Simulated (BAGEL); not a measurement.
# CCl4 (SMILES ClC(Cl)(Cl)Cl), step by step, part 2 of 2

BAGEL 1.2.2.

### 4 A geometry optimisation at HF/aug-pcseg-1 (density fitting with tzvpp-jkfit, property bond length) (run 3)

Contents of hf.json:

```json
{ "bagel": [

{
  "title": "molecule",
  "basis": "aug-pcseg-1.json",
  "df_basis": "tzvpp-jkfit",
  "angstrom": true,
  "geometry": [
    { "atom": "Cl", "xyz": [      -0.670280,       0.147370,       1.630230 ] },
    { "atom": "C", "xyz": [      -0.000110,       0.000140,      -0.000110 ] },
    { "atom": "Cl", "xyz": [       1.447100,      -1.016220,       0.047530 ] },
    { "atom": "Cl", "xyz": [      -1.202890,      -0.736450,      -1.067600 ] },
    { "atom": "Cl", "xyz": [       0.426170,       1.605160,      -0.610050 ] }
  ]
},

{
  "title": "optimize",
  "redundant": true,
  "maxiter": 40,
  "method": [
    { "title": "hf" }
  ]
}

]}
```

The basis set aug-pcseg-1 is read from a file made from the Basis Set Exchange's data (not shown).

Launch:

```sh
$ BAGEL_NUM_THREADS=1 BAGEL hf.json > hf.out
```

The program printed:

```text
* using 1 threads per process

  ===============================================================
  ===============================================================

  *** Geometry ***

  { "atom" : "Cl", "xyz" : [     -1.266646,      0.278489,      3.080688 ] },
  { "atom" : "C", "xyz" : [     -0.000208,      0.000265,     -0.000208 ] },
  { "atom" : "Cl", "xyz" : [      2.734623,     -1.920377,      0.089819 ] },
  { "atom" : "Cl", "xyz" : [     -2.273133,     -1.391689,     -2.017472 ] },
  { "atom" : "Cl", "xyz" : [      0.805345,      3.033313,     -1.152827 ] },

  Number of auxiliary basis functions:      587

  Since a DF basis is specified, we compute 2- and 3-index integrals:
    o Being stored without compression. Storage requirement is 0.081 GB

  Number of basis functions:      131
  Number of electrons      :       74

    * METHOD: MOLECULE                             3.57

    o Connectivitiy analysis
       bond:       0     1     bond length    3.3426 bohr
       bond:       1     2     bond length    3.3431 bohr
       bond:       1     3     bond length    3.3426 bohr
       bond:       1     4     bond length    3.3432 bohr
      Redundant internal coordinate generated (dim = 14)
    * Use approximate Hessian for optimization
    o Connectivitiy analysis
       bond:       0     1     bond length    3.3426 bohr
       bond:       1     2     bond length    3.3431 bohr
       bond:       1     3     bond length    3.3426 bohr
       bond:       1     4     bond length    3.3432 bohr
      Redundant internal coordinate generated (dim = 14)

  *** RHF ***

  === Nuclear Repulsion ===
   439.6969642634

      * DIIS with orbital gradients will be used.

  === RHF iteration (aug-pcseg-1.json) ===
      0      -1875.54407934          0.01086155           1.31
      1      -1875.60013452          0.00912067           0.83
      2      -1875.67662280          0.00118433           0.89
      3      -1875.67945787          0.00022172           1.58
      4      -1875.67959230          0.00008150           0.73
      5      -1875.67960440          0.00001140           0.71
      6      -1875.67960462          0.00000157           2.17
      7      -1875.67960462          0.00000040           1.46
      8      -1875.67960462          0.00000011           1.54
      9      -1875.67960462          0.00000002           1.54
     10      -1875.67960462          0.00000000           1.82
    * SCF iteration converged.

    * Permanent dipole moment:
           (    0.000407,    -0.000027,     0.000033) a.u.

  * Nuclear energy gradient

    o Atom   0
        x          0.0005228532
        y         -0.0001684586
        z         -0.0012225824
    o Atom   1
        x         -0.0001012581
        y          0.0000210264
        z         -0.0000191233
    o Atom   2
        x         -0.0010423625
        y          0.0006947136
        z          0.0000101146
    o Atom   3
        x          0.0008906773
        y          0.0005143317
        z          0.0008240141
    o Atom   4
        x         -0.0002699101
        y         -0.0010616130
        z          0.0004075770
  * Gradient computed with                             19.30

  === Convergence status ===

                         Maximum     Tolerance   Converged?
  * Gradient            0.001223      0.000300           No
  * Displacement        0.001234      0.001200           No
  * Energy change   -1875.679605      0.000001           No

  *** Geometry optimization started ***
     iter         energy               grad rms       time

      1      -1875.67960462          0.00065725       35.39
      2      -1875.67961004          0.00044273       35.19
      3      -1875.67961456          0.00002062       31.57

  *** Geometry ***

  { "atom" : "Cl", "xyz" : [     -1.268213,      0.278834,      3.084501 ] },
  { "atom" : "C", "xyz" : [     -0.000095,      0.000129,     -0.000128 ] },
  { "atom" : "Cl", "xyz" : [      2.358400,     -2.374461,     -0.025556 ] },
  { "atom" : "Cl", "xyz" : [     -2.438307,     -0.826324,     -2.138414 ] },
  { "atom" : "Cl", "xyz" : [      1.348268,      2.921735,     -0.920351 ] },

    * METHOD: OPTIMIZE                           102.21

  ===============================================================
```

Wall time 1.8 min (1 thread of Intel Xeon at 2.50GHz (Skylake/Cascade Lake), shared host); peak memory 0.54 GiB.

Step by step:

```tsv
step	energy from the first frame kept (eV)	largest force (eV/Å)
0	0.0000	0.0689
1	-0.0001	0.0467
2	-0.0003	0.0034
```

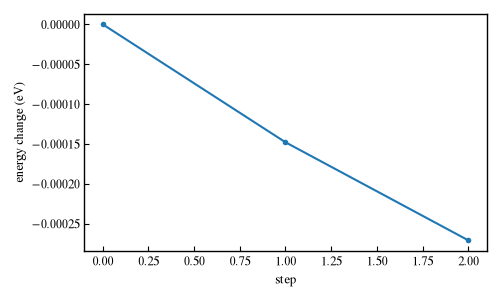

Energy along the run.

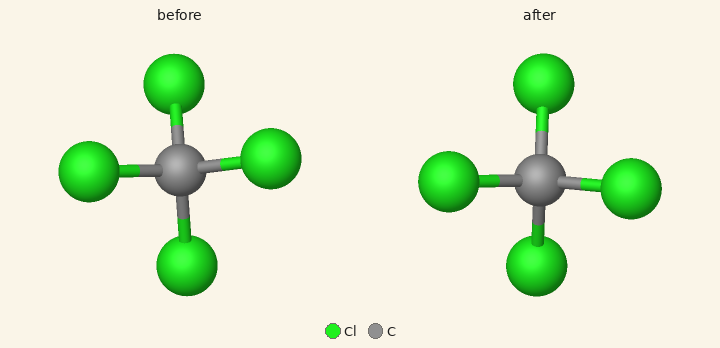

Before and after, at one scale.

After the run. Bond lengths: Cl1–C2 1.771 Å, C2–Cl3 1.771 Å, C2–Cl4 1.771 Å, C2–Cl5 1.771 Å. Angles: Cl1–C2–Cl3 109.5°, Cl1–C2–Cl4 109.5°, Cl1–C2–Cl5 109.5°, Cl3–C2–Cl4 109.5°, Cl3–C2–Cl5 109.5°, Cl4–C2–Cl5 109.5°.

### 5 A structure relaxation at HF/pcseg-2 (density fitting with tzvpp-jkfit, property bond length) (run 4)

Contents of calc.json:

```json
{ "bagel": [

{
  "title": "molecule",
  "basis": "pcseg-2.json",
  "df_basis": "tzvpp-jkfit",
  "angstrom": true,
  "geometry": [
    { "atom": "Cl", "xyz": [   -0.670280,    0.147370,    1.630230 ] },
    { "atom": "C", "xyz": [   -0.000110,    0.000140,   -0.000110 ] },
    { "atom": "Cl", "xyz": [    1.447100,   -1.016220,    0.047530 ] },
    { "atom": "Cl", "xyz": [   -1.202890,   -0.736450,   -1.067600 ] },
    { "atom": "Cl", "xyz": [    0.426170,    1.605160,   -0.610050 ] }
  ]
},
{
  "title": "optimize",
  "opttype": "energy",
  "redundant": true,
  "maxiter": 40,
  "method": [
    { "title": "hf" }
  ]
}

]}
```

The basis set pcseg-2 is read from a file made from the Basis Set Exchange's data (not shown).

Launch:

```sh
$ BAGEL_NUM_THREADS=1 BAGEL calc.json > calc.out
```

The program printed:

```text
* using 1 threads per process

  ===============================================================
  ===============================================================

  *** Geometry ***

  { "atom" : "Cl", "xyz" : [     -1.266646,      0.278489,      3.080688 ] },
  { "atom" : "C", "xyz" : [     -0.000208,      0.000265,     -0.000208 ] },
  { "atom" : "Cl", "xyz" : [      2.734623,     -1.920377,      0.089819 ] },
  { "atom" : "Cl", "xyz" : [     -2.273133,     -1.391689,     -2.017472 ] },
  { "atom" : "Cl", "xyz" : [      0.805345,      3.033313,     -1.152827 ] },

  Number of auxiliary basis functions:      587

  Since a DF basis is specified, we compute 2- and 3-index integrals:
    o Being stored without compression. Storage requirement is 0.129 GB

  Number of basis functions:      166
  Number of electrons      :       74

    * METHOD: MOLECULE                             2.20

    o Connectivitiy analysis
       bond:       0     1     bond length    3.3426 bohr
       bond:       1     2     bond length    3.3431 bohr
       bond:       1     3     bond length    3.3426 bohr
       bond:       1     4     bond length    3.3432 bohr
      Redundant internal coordinate generated (dim = 14)
    * Use approximate Hessian for optimization
    o Connectivitiy analysis
       bond:       0     1     bond length    3.3426 bohr
       bond:       1     2     bond length    3.3431 bohr
       bond:       1     3     bond length    3.3426 bohr
       bond:       1     4     bond length    3.3432 bohr
      Redundant internal coordinate generated (dim = 14)

  *** RHF ***

  === Nuclear Repulsion ===
   439.6969642634

      * DIIS with orbital gradients will be used.

  === RHF iteration (pcseg-2.json) ===
      0      -1875.73971291          0.01009822           1.16
      1      -1875.80253748          0.00885658           1.06
      2      -1875.88226547          0.00116909           1.72
      3      -1875.88536449          0.00030919           1.29
      4      -1875.88565943          0.00006859           1.88
      5      -1875.88567456          0.00000953           2.07
      6      -1875.88567481          0.00000159           1.61
      7      -1875.88567482          0.00000023           1.41
      8      -1875.88567482          0.00000008           1.02
      9      -1875.88567482          0.00000003           0.90
     10      -1875.88567482          0.00000001           0.85
    * SCF iteration converged.

    * Permanent dipole moment:
           (    0.000443,    -0.000041,     0.000045) a.u.

  * Nuclear energy gradient

    o Atom   0
        x         -0.0013130044
        y          0.0002363315
        z          0.0032425597
    o Atom   1
        x         -0.0000993196
        y          0.0000234473
        z         -0.0000209092
    o Atom   2
        x          0.0029192951
        y         -0.0020864437
        z          0.0001393272
    o Atom   3
        x         -0.0024028913
        y         -0.0015019585
        z         -0.0021000973
    o Atom   4
        x          0.0008959201
        y          0.0033286234
        z         -0.0012608805
  * Gradient computed with                             22.86

  === Convergence status ===

                         Maximum     Tolerance   Converged?
  * Gradient            0.003329      0.000300           No
  * Displacement        0.003373      0.001200           No
  * Energy change   -1875.885675      0.000001           No

  *** Geometry optimization started ***
     iter         energy               grad rms       time

      1      -1875.88567482          0.00184594       40.37
      2      -1875.88571785          0.00126096       39.75
      3      -1875.88575504          0.00002471       45.09

  *** Geometry ***

  { "atom" : "Cl", "xyz" : [     -1.262502,      0.277578,      3.070610 ] },
  { "atom" : "C", "xyz" : [     -0.000080,      0.000078,     -0.000011 ] },
  { "atom" : "Cl", "xyz" : [      2.358786,     -2.352741,     -0.022262 ] },
  { "atom" : "Cl", "xyz" : [     -2.424278,     -0.837995,     -2.126004 ] },
  { "atom" : "Cl", "xyz" : [      1.328138,      2.912959,     -0.922204 ] },

    * METHOD: OPTIMIZE                           125.35

  ===============================================================
```

Run time: 2.1 min. Hardware: 1 thread of Intel Xeon at 2.50GHz (Skylake/Cascade Lake), shared host; peak memory 0.79 GiB.

The path in brief:

```tsv
step	energy from the first frame kept (eV)	largest force (eV/Å)
0	0.0000	0.1887
1	-0.0012	0.1290
2	-0.0022	0.0028
```

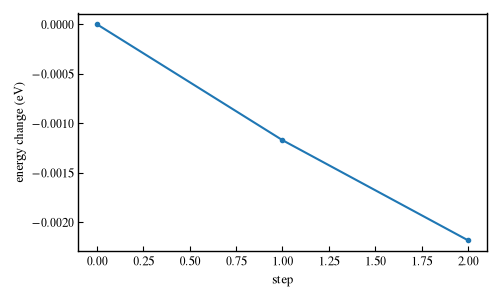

Energy along the run.

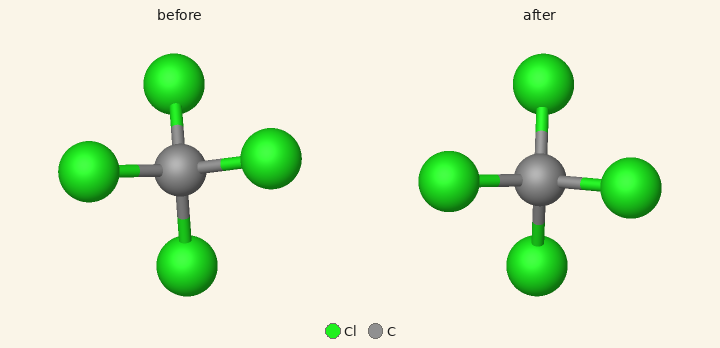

Before and after, at one scale.

After the run. Bond lengths: Cl1–C2 1.763 Å, C2–Cl3 1.763 Å, C2–Cl4 1.763 Å, C2–Cl5 1.763 Å. Angles: Cl1–C2–Cl3 109.5°, Cl1–C2–Cl4 109.5°, Cl1–C2–Cl5 109.5°, Cl3–C2–Cl4 109.5°, Cl3–C2–Cl5 109.5°, Cl4–C2–Cl5 109.5°.

### 6 Overview of the runs

```tsv
run	level	energy (Eh)	wall time
1	HF/pcseg-0 (density fitting with tzvpp-jkfit, property bond length)	-1873.373557	60 s
2	HF/pcseg-1 (density fitting with tzvpp-jkfit, property bond length)	-1875.664979	26 s
3	HF/aug-pcseg-1 (density fitting with tzvpp-jkfit, property bond length)	-1875.679615	1.8 min
4	HF/pcseg-2 (density fitting with tzvpp-jkfit, property bond length)	-1875.885755	2.1 min
```

Convergence of the total energy of singlet CCl4 with the basis set, against the last point:

```tsv
basis set	from the last (mEh)	wall time
pcseg-0	+2512.198	60 s
pcseg-1	+220.776	26 s
aug-pcseg-1	+206.140	1.8 min
pcseg-2	+0.000	2.1 min
```

### 7 Outcome

What follows sums up all 2 parts.

```
                                  quantity           value
run 4, HF/pcseg-2: total energy at the end  -1875.88576 Eh
```

In words: Over the runs the total energy spans 68.360 eV. All runs together took 5.4 min, the longest 2.1 min.
